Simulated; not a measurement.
**Geometry relaxation, with input and output: CH7ClOSi (part 2 of 2)**

Continued. System: CH7ClOSi. Method: RKS PBE0-D4/def2-SVP. The input holds or restrains some coordinates.

Geometry of the input (Å):
```
Si -0.5049  -0.6761  -1.0001
H  1.2408  -0.3829  -1.6596
H  -0.2622  -2.0887  -1.2209
H  -1.6922  -0.7358  -0.1148
Cl -1.2777  0.4426  -2.4960
H  1.3762  0.1891  -0.5586
O  0.4723  0.2359  0.1445
C  0.2113  0.6691  1.4762
H  0.8702  1.5053  1.7069
H  -0.8256  0.9920  1.5478
H  0.3918  -0.1505  2.1745
```

Trajectory as extended XYZ, continued:
```
11
Properties=species:S:1:pos:R:3:forces:R:3 step=3 energy=-23577.78270
Si   -0.4881   -0.6685   -1.0078   -0.1544  -0.1764  -0.7253
H     1.2326   -0.3418   -1.7154   -0.2532   0.1587   1.0607
H    -0.2372   -2.1116   -1.2766    0.0385  -0.0047   0.0153
H    -1.6855   -0.7028   -0.0896    0.0065  -0.0001  -0.0506
Cl   -1.2780    0.4143   -2.6002   -0.0423  -0.0356  -0.0017
H     1.3213    0.1190   -0.5589   -0.3143  -0.1862  -0.6754
O     0.4543    0.2195    0.1839    0.6546   0.2910   0.4364
C     0.2158    0.6749    1.5172    0.0712  -0.0354  -0.0468
H     0.8857    1.5214    1.7132   -0.0002   0.0069  -0.0049
H    -0.8274    1.0070    1.5952   -0.0150  -0.0150  -0.0125
H     0.4066   -0.1314    2.2390    0.0086  -0.0034   0.0048
11
Properties=species:S:1:pos:R:3:forces:R:3 step=4 energy=-23577.78945
Si   -0.4978   -0.6417   -1.0172   -0.0730  -0.5064  -0.7245
H     1.2308   -0.3271   -1.7112   -0.3135   0.2321   1.0169
H    -0.2484   -2.0950   -1.2493    0.0259   0.0605   0.0191
H    -1.7094   -0.6507   -0.1209   -0.0096   0.0473  -0.0226
Cl   -1.2763    0.3655   -2.6604   -0.0379   0.0677  -0.0270
H     1.3142    0.1377   -0.5559   -0.3304  -0.2927  -0.6016
O     0.4584    0.1887    0.2047    0.7446   0.3831   0.2690
C     0.2289    0.6607    1.5270   -0.0191  -0.0248   0.0924
H     0.8723    1.5307    1.7033    0.0179   0.0402  -0.0091
H    -0.8234    0.9563    1.6179   -0.0459   0.0191  -0.0125
H     0.4508   -0.1252    2.2618    0.0411  -0.0261  -0.0002
11
Properties=species:S:1:pos:R:3:forces:R:3 step=5 energy=-23577.79187
Si   -0.4961   -0.6482   -1.0179   -0.0943  -0.3943  -0.6982
H     1.2387   -0.3500   -1.7035   -0.3325   0.2882   0.9712
H    -0.2430   -2.0989   -1.2497   -0.0022   0.0238  -0.0015
H    -1.7099   -0.6502   -0.1247    0.0011   0.0030  -0.0007
Cl   -1.2813    0.3900   -2.6409    0.0153   0.0195  -0.0290
H     1.3147    0.1406   -0.5584   -0.3329  -0.3385  -0.5709
O     0.4573    0.1904    0.2005    0.7441   0.3898   0.2896
C     0.2262    0.6615    1.5242   -0.0069  -0.0034   0.0535
H     0.8631    1.5378    1.6966    0.0043   0.0211  -0.0045
H    -0.8289    0.9497    1.6156   -0.0203   0.0008  -0.0039
H     0.4590   -0.1227    2.2581    0.0244  -0.0100  -0.0054
11
Properties=species:S:1:pos:R:3:forces:R:3 step=6 energy=-23577.79435
Si   -0.5035   -0.6400   -1.0211   -0.0734  -0.3779  -0.7415
H     1.2402   -0.3652   -1.6937   -0.3361   0.3038   0.9625
H    -0.2576   -2.0939   -1.2324   -0.0023   0.0018   0.0051
H    -1.7267   -0.6207   -0.1430   -0.0103   0.0086   0.0083
Cl   -1.2575    0.3785   -2.6727    0.0060   0.0116  -0.0061
H     1.3102    0.1368   -0.5532   -0.3427  -0.3531  -0.5669
O     0.4446    0.2081    0.1947    0.7491   0.4274   0.3344
C     0.2295    0.6585    1.5299    0.0435   0.0008  -0.0463
H     0.8346    1.5578    1.6939    0.0076   0.0473  -0.0057
H    -0.8324    0.9014    1.6531   -0.0622  -0.0046  -0.0090
H     0.5186   -0.1214    2.2443    0.0206  -0.0657   0.0651
11
Properties=species:S:1:pos:R:3:forces:R:3 step=7 energy=-23577.78991 accepted=F
Si   -0.5106   -0.6237   -1.0228   -0.1207  -0.3210  -0.7947
H     1.2427   -0.3911   -1.6864   -0.3508   0.2777   0.9679
H    -0.2893   -2.0848   -1.2011   -0.0015  -0.0193   0.0015
H    -1.7450   -0.5625   -0.1598    0.0118   0.0034   0.0003
Cl   -1.2264    0.3844   -2.7009    0.0101  -0.0244   0.0234
H     1.3135    0.1066   -0.5440   -0.3620  -0.2900  -0.5532
O     0.4383    0.2358    0.1846    0.9793   0.3094   0.4401
C     0.2468    0.6468    1.5382   -0.3607   0.1029  -0.0673
H     0.7552    1.6154    1.6768   -0.0170  -0.2054   0.0714
H    -0.8420    0.7903    1.6659    0.2446  -0.0517   0.1455
H     0.6169   -0.1173    2.2496   -0.0332   0.2182  -0.2349
11
Properties=species:S:1:pos:R:3:forces:R:3 step=8 energy=-23577.79693
Si   -0.5074   -0.6330   -1.0233   -0.0802  -0.3653  -0.7509
H     1.2428   -0.3814   -1.6880   -0.3413   0.3088   0.9622
H    -0.2738   -2.0907   -1.2202   -0.0042  -0.0022   0.0025
H    -1.7357   -0.5940   -0.1524   -0.0089   0.0065   0.0036
Cl   -1.2395    0.3822   -2.6875    0.0054  -0.0007   0.0032
H     1.3110    0.1248   -0.5492   -0.3419  -0.3436  -0.5649
O     0.4406    0.2182    0.1906    0.7692   0.4147   0.3596
C     0.2326    0.6554    1.5315    0.0202   0.0034  -0.0376
H     0.7979    1.5826    1.6867   -0.0015   0.0273  -0.0036
H    -0.8384    0.8491    1.6725   -0.0244  -0.0181  -0.0014
H     0.5700   -0.1132    2.2392    0.0075  -0.0310   0.0273
11
Properties=species:S:1:pos:R:3:forces:R:3 step=9 energy=-23577.79904
Si   -0.5130   -0.6185   -1.0273   -0.1148  -0.3817  -0.7702
H     1.2477   -0.4058   -1.6778   -0.3557   0.3099   0.9566
H    -0.3035   -2.0839   -1.1989   -0.0019   0.0104   0.0046
H    -1.7511   -0.5444   -0.1704    0.0129   0.0046  -0.0038
Cl   -1.2129    0.3817   -2.7154    0.0142  -0.0095   0.0150
H     1.3141    0.1039   -0.5406   -0.3515  -0.3175  -0.5609
O     0.4361    0.2345    0.1845    0.8015   0.3922   0.4033
C     0.2384    0.6498    1.5343   -0.0519   0.0440   0.0733
H     0.7348    1.6236    1.6760   -0.0787  -0.1332   0.0039
H    -0.8467    0.7577    1.7053    0.1894  -0.0368  -0.0192
H     0.6561   -0.0986    2.2301   -0.0636   0.1175  -0.1026
11
Properties=species:S:1:pos:R:3:forces:R:3 step=10 energy=-23577.80039
Si   -0.5158   -0.6161   -1.0274   -0.0920  -0.3731  -0.7792
H     1.2470   -0.4125   -1.6748   -0.3546   0.3283   0.9494
H    -0.3124   -2.0833   -1.1894   -0.0020   0.0077   0.0047
H    -1.7560   -0.5280   -0.1753    0.0055  -0.0010  -0.0069
Cl   -1.1994    0.3771   -2.7265   -0.0027  -0.0100   0.0203
H     1.3113    0.1101   -0.5432   -0.3479  -0.3577  -0.5479
O     0.4342    0.2371    0.1835    0.7885   0.4134   0.4076
C     0.2394    0.6474    1.5353   -0.0207   0.0169   0.0299
H     0.7189    1.6276    1.6757   -0.0502  -0.0699   0.0076
H    -0.8437    0.7340    1.7177    0.1175  -0.0255  -0.0258
H     0.6765   -0.0934    2.2242   -0.0414   0.0709  -0.0598
11
Properties=species:S:1:pos:R:3:forces:R:3 step=11 energy=-23577.80280
Si   -0.5179   -0.6043   -1.0279   -0.0849  -0.3896  -0.7672
H     1.2500   -0.4317   -1.6706   -0.3520   0.3260   0.9483
H    -0.3322   -2.0749   -1.1745   -0.0023  -0.0036  -0.0062
H    -1.7565   -0.4966   -0.1767   -0.0069   0.0069  -0.0050
Cl   -1.1895    0.3835   -2.7337    0.0051  -0.0087   0.0121
H     1.3204    0.0868   -0.5375   -0.3519  -0.3152  -0.5626
O     0.4400    0.2458    0.1789    0.7890   0.3859   0.3739
C     0.2406    0.6452    1.5316    0.0024  -0.0111   0.0164
H     0.6657    1.6471    1.6739    0.0012   0.0085  -0.0012
H    -0.8404    0.6714    1.7235   -0.0023  -0.0081  -0.0033
H     0.7198   -0.0723    2.2128    0.0026   0.0089  -0.0053
11
Properties=species:S:1:pos:R:3:forces:R:3 step=12 energy=-23577.80343
Si   -0.5208   -0.5916   -1.0282   -0.1216  -0.3890  -0.7821
H     1.2536   -0.4569   -1.6620   -0.3603   0.3372   0.9449
H    -0.3624   -2.0676   -1.1550    0.0011   0.0031   0.0054
H    -1.7680   -0.4424   -0.1944    0.0233  -0.0182   0.0154
Cl   -1.1685    0.3820   -2.7503    0.0163   0.0029  -0.0183
H     1.3255    0.0688   -0.5323   -0.3489  -0.3079  -0.5607
O     0.4437    0.2556    0.1755    0.7819   0.3631   0.3671
C     0.2444    0.6401    1.5319   -0.0244   0.0162   0.0730
H     0.5948    1.6737    1.6690   -0.0194  -0.0651  -0.0023
H    -0.8336    0.5811    1.7457    0.0765   0.0081  -0.0116
H     0.7913   -0.0427    2.2000   -0.0247   0.0496  -0.0309
11
Properties=species:S:1:pos:R:3:forces:R:3 step=13 energy=-23577.80352
Si   -0.5251   -0.5878   -1.0290   -0.0694  -0.4382  -0.7742
H     1.2503   -0.4608   -1.6617   -0.3426   0.3509   0.9565
H    -0.3642   -2.0633   -1.1581   -0.0089  -0.0015  -0.0004
H    -1.7664   -0.4500   -0.1849   -0.0022   0.0200  -0.0275
Cl   -1.1581    0.3852   -2.7572   -0.0161   0.0003   0.0271
H     1.3231    0.0650   -0.5321   -0.3363  -0.3112  -0.5824
O     0.4417    0.2559    0.1752    0.7702   0.3724   0.3820
C     0.2443    0.6408    1.5321   -0.0188   0.0153   0.0506
H     0.5907    1.6753    1.6676   -0.0138  -0.0454  -0.0024
H    -0.8322    0.5778    1.7489    0.0548   0.0055  -0.0067
H     0.7959   -0.0382    2.1992   -0.0169   0.0318  -0.0225
11
Properties=species:S:1:pos:R:3:forces:R:3 step=14 energy=-23577.80390
Si   -0.5225   -0.5913   -1.0297   -0.0944  -0.4115  -0.7683
H     1.2526   -0.4579   -1.6618   -0.3574   0.3465   0.9464
H    -0.3624   -2.0668   -1.1583   -0.0005  -0.0001  -0.0031
H    -1.7659   -0.4505   -0.1897    0.0004   0.0018  -0.0052
Cl   -1.1644    0.3851   -2.7525    0.0020  -0.0008   0.0047
H     1.3231    0.0696   -0.5328   -0.3435  -0.3152  -0.5612
O     0.4414    0.2537    0.1760    0.7849   0.3743   0.3806
C     0.2438    0.6408    1.5324   -0.0010   0.0057   0.0200
H     0.5972    1.6719    1.6676   -0.0045  -0.0106  -0.0009
H    -0.8323    0.5859    1.7479    0.0164   0.0001  -0.0063
H     0.7895   -0.0403    2.2008   -0.0024   0.0100  -0.0067
```

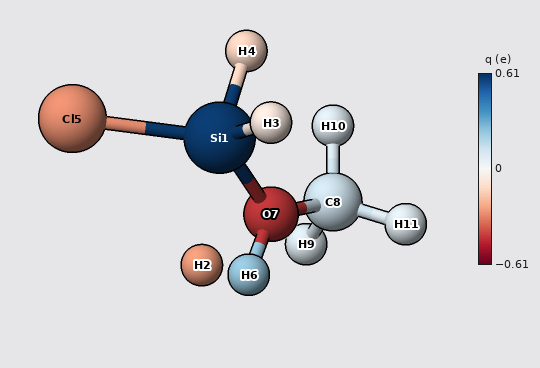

*Mulliken charges, as the colour of each atom (ball-and-stick view, seen at a tilt; atoms are numbered from 1 in the order of the input).*

By element: Si +0.58, H −0.25 to +0.23, Cl −0.28, O −0.43 and C +0.12 e.

Summary:

```tsv
quantity	value
outcome	converged under the restraints of the input
total energy	−23577.8039 eV
mean-field energy	−23577.6146 eV
dispersion energy	−0.1893 eV
SCF solution under orbital rotations	stable
largest force (length of the vector) at the end, held atoms and coordinates included	1.069 eV/Å
dipole moment	4.68 D
wall time	21 s (CPU time 73 s)
peak memory	0.21 GiB
```

Hardware used: 4 threads of Arm Neoverse V1. The host was shared with other jobs. The program was a development build.
